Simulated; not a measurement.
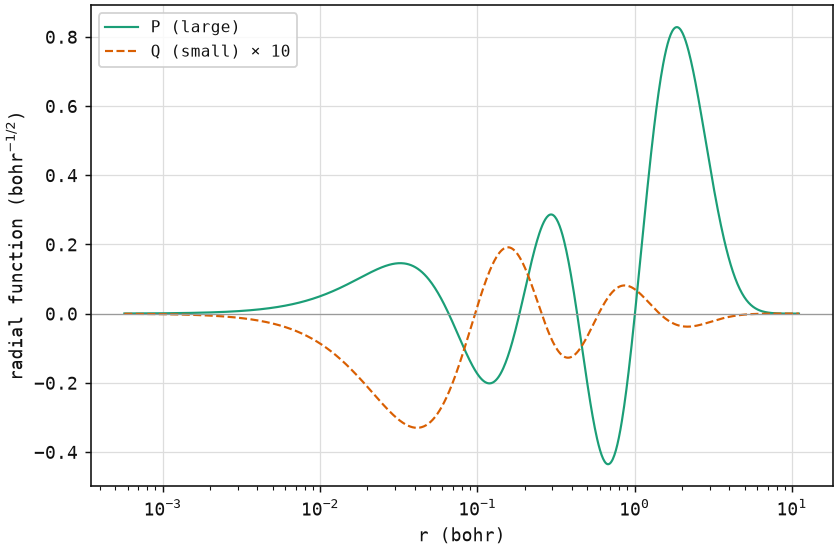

Ra³⁺ (Z = 88, 85 electrons) in the configuration [Xe] 4f14 5d10 6s2 6p5 (open shells shared over both j by 2j + 1). The calculation used the in-house radial solver at this level: Dirac Kohn-Sham, BLYP, spin-unpolarised, spherical densities, finite nucleus.

The plot shows the large and small radial components of one occupied spinor.

> Which spinor (n, l, j) is it?

It is 6p3/2. The spinor has κ = −2: the large component has l = 1 and 4 radial nodes (r = 0.0658, 0.186, 0.431 and 1.00 bohr), the small one has l = 2. The small component carries 0.015 % of the norm; ⟨r⟩ = 2.06 bohr and the eigenvalue is −37.2 eV. The nodes of P give n − l − 1 and its extent picks the shell; Q has as many nodes as P for κ < 0 and one more for κ > 0.

Timing: the run behind this needed 0.27 s (wall time) on one thread (processor not recorded).
